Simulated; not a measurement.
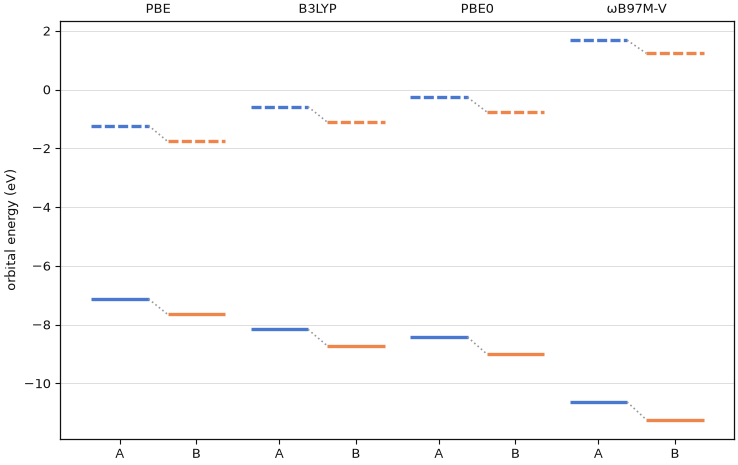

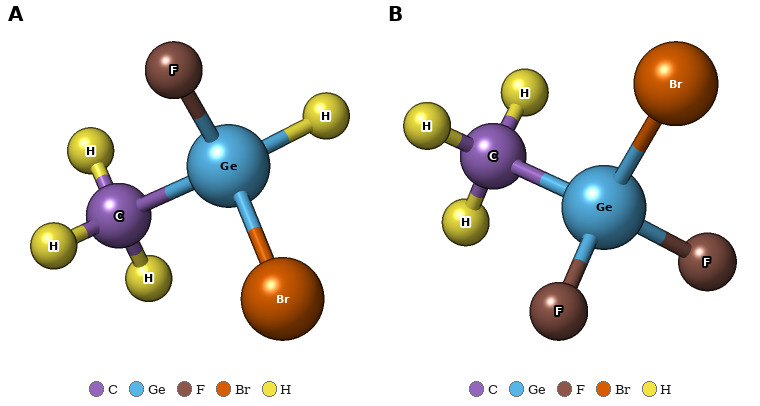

One change: A, CH₄BrFGe (SMILES [CH3][Ge@@H]([F])[Br]), becomes B, CH₃BrF₂Ge (SMILES [CH3][Ge]([F])([F])[Br]). H on Ge is replaced by F. HOMO (solid) and LUMO (dashed) computed in def2-TZVPP at PBE0-D4/def2-TZVP geometries, both minima by their frequencies, gas phase. Empty levels above zero depend strongly on the basis.

**What does the change do to HOMO and LUMO?**

PBE: the HOMO falls by 0.52 eV, the LUMO falls by 0.54 eV, and the separation goes from 5.90 to 5.89 eV. B3LYP: the HOMO falls by 0.56 eV, the LUMO falls by 0.52 eV, and the separation goes from 7.58 to 7.61 eV. PBE0: the HOMO falls by 0.57 eV, the LUMO falls by 0.49 eV, and the separation goes from 8.16 to 8.24 eV. ωB97M-V: the HOMO falls by 0.60 eV, the LUMO falls by 0.45 eV, and the separation goes from 12.31 to 12.47 eV.

**Do the functionals agree on the effect?**

They agree on the direction for both levels; the HOMO shift lies between −0.60 and −0.52 eV and the LUMO shift between −0.54 and −0.45 eV, while the separations themselves differ by up to 6.6 eV between functionals.
